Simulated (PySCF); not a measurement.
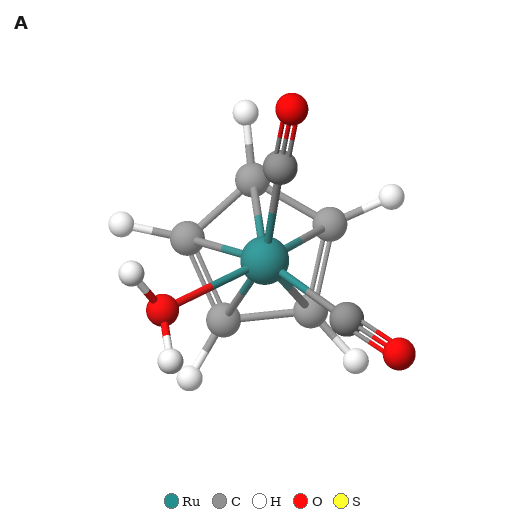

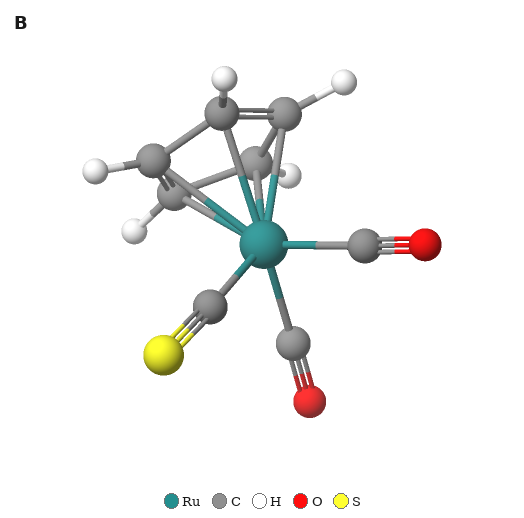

Two related species, optimised with PBE0-D3(BJ)/def2-SVP; properties computed with PySCF 2.14.0. Both: charge +1, singlet.

What are A and B?

Answer. A is [RuCp(CO)2(H2O)]+, B is [RuCp(CO)2(CS)]+.

Compare them. With CAM-B3LYP/def2-SVPD, core potentials on Ru: HOMO–LUMO gap (eV), HOMO energy (Kohn–Sham orbital) (eV), lowest vertical singlet excitation (eV), mean static polarisability (bohr³). With PBE0-D3(BJ)/def2-SVP: mean Ru–C length (Å).

```json
{"quantity": "HOMO–LUMO gap (eV)", "A": "7.64", "B": "7.91"}
{"quantity": "HOMO energy (Kohn–Sham orbital) (eV)", "A": "−12.84", "B": "−13.10"}
{"quantity": "lowest vertical singlet excitation (eV)", "A": "3.39", "B": "4.14"}
{"quantity": "mean static polarisability (bohr³)", "A": "109.4", "B": "138.0"}
{"quantity": "mean Ru–C length (Å)", "A": "2.128", "B": "2.118"}
```

Each is one conformer, and no frequency run is at hand to confirm it as a minimum.

Wall-clock times with 17 to 18 atoms in the input: TDDFT CAM-B3LYP/def2-SVPD (2 runs), 4.2 to 8.1 min each; PBE0-D3(BJ)/def2-SVP geometry optimisation (2 runs), 5.9 to 28 min each. They ran on one thread of Arm Neoverse V2 or Intel Xeon at 2.5 GHz. Each time covers all that its run computed. The hosts were shared, so the times are rough.
